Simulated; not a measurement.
# Does disorder add resistance in series? Ni(111) layers with 75 % Fe

Two lengths of the disordered region are known. What area resistance does the third give?

How it was computed: unnamed code, plane waves with PAW datasets at their recommended cutoffs (420 eV for most), Fermi-Dirac smearing; ballistic transmission by layer matching. The area resistance is RA = A (h/2e²)(1/T − 1/N), with T the zone-mean transmission per spin and N the lead's channels, both averaged over a few energies near the Fermi level; for magnets each spin is taken apart, with h/e², and the two conduct in parallel. Lateral cell 2x2, PBE, a fresh random draw for each length.

Results; the value marked ? is to be predicted:

| length (Å) | channels N, both spins | RA (fΩ m²) |
| --- | --- | --- |
| 8.14 | 9.370 | 0.285 |
| 16.3 | 9.370 | 0.585 |
| 24.4 | 9.430 | ? |

Worked fit:

Ohm's law makes RA linear in the length: the slope is (0.585 − 0.285)/(16.3 − 8.14) = 0.0368 fΩ m² per Å, or 37 µΩ cm. Then 0.585 + 0.0368 × 8.14. Predicted: 0.885 fΩ m².

**The withheld run.**

0.898 fΩ m², so the prediction is 1.4 % too low. The three lengths together give 38 µΩ cm. The two increments are 0.30 and 0.31 fΩ m², roughly as Ohm's law has it, though with one draw for each length that is a weak test.

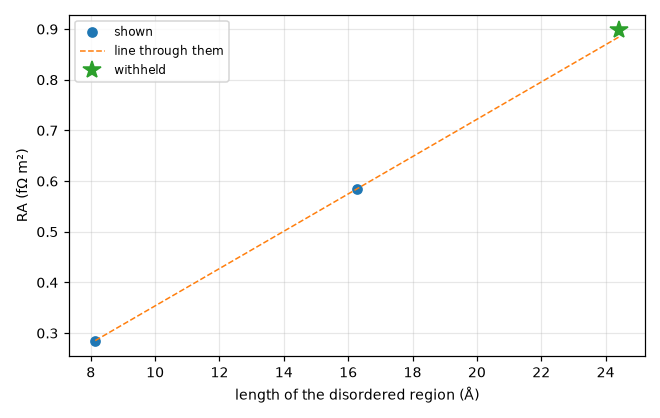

Area resistance against length.

**Limits.** The scatterers repeat sideways with the small cell. The slope is a raw one; a model of isotropic scattering puts it 1.01 times the bulk value over these lengths. Atoms sit unrelaxed on the host's lattice, and the pair may not mix at random in practice.

Wall times in the study that this comes from, which may hold more runs than are used here (SCF and transmission, PBE, spin-polarised, k-mesh 5×5×1, cutoff 420 eV), all on 8 threads of Intel Xeon 6975P-C (Granite Rapids), shared host:

| formula | atoms | wall time |
| --- | --- | --- |
| Fe3Ni7 | 40 | 7.4 min |
| Fe3Ni4 | 56 | 29 min |
| FeNi | 72 | 48 min |
